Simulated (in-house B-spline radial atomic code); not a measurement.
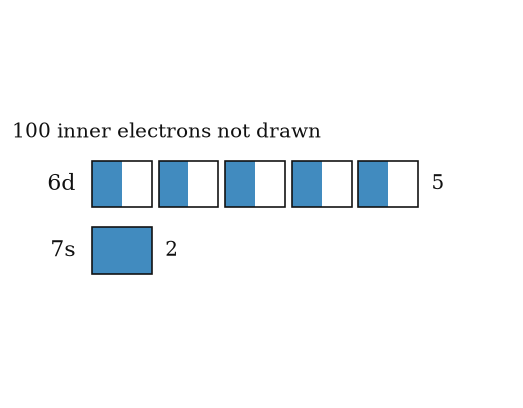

The outer shells as the input fills them: a box for each of the 2l + 1 orbitals, shaded by the share of the shell that is filled, with the electron count at the right.

**RPA and GW calculation, with input and output: Mc⁸⁺**

System: Mc⁸⁺, configuration [Rn] 5f14 6d5 7s2.
Method: RPA, second-order and SOSEX correlation energies and G0W0 (contour deformation) on a scalar-relativistic (spin-free one-electron X2C) mean field, all electrons, B-spline basis (in-house B-spline radial atomic code).

**Outcome**

```
quantity                                                                 value
 outcome                                                refused by the program
hardware  1 thread of Arm Neoverse N1, 54 GiB of memory available, shared host
```

**What went wrong**

The program refused the input; the driver noted: an empty level lies below or at an occupied one.

**Input file**
```
Z = 115
electrons = 107.0
configuration = [Rn] 5f14 6d5 7s2
hamiltonian = x2c
method = r2scan
lmax = 9
frozen_shells = 10
rms_radius = 6.103572572549927
spin_polarised = True
box_radius = 7.7
intervals = 65
```

Launched within a batch (the task file carries these settings):
```bash
python <driver script> task.json out
```

The program writes its results to a structured record and prints no log; tables and figures of this report are taken from that record.

Time and hardware: the run behind this lasted 0.8 s of wall time on one thread of Arm Neoverse N1. The machine was shared with other jobs, which can slow a run.
